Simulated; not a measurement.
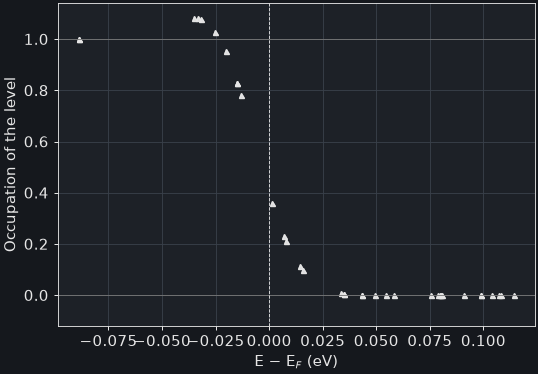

Occupations of the one-electron levels of the k mesh against their energy, from a run on Ca, space group P6_3/mmc (No. 194), 2 atoms in the cell, with the program.

Q: Name the smearing function and its width.

A: cold (Marzari-Vanderbilt) smearing with a width of 0.025 eV. The occupations overshoot 1 below the Fermi level (up to 1.08) but never turn negative, and they are not symmetric about it.

Cost: the run behind this (2 atoms in its input) took 17 s of wall time on one thread of Arm Neoverse V1, with a peak memory of 0.33 GiB. The host was shared, and the program was a development build.
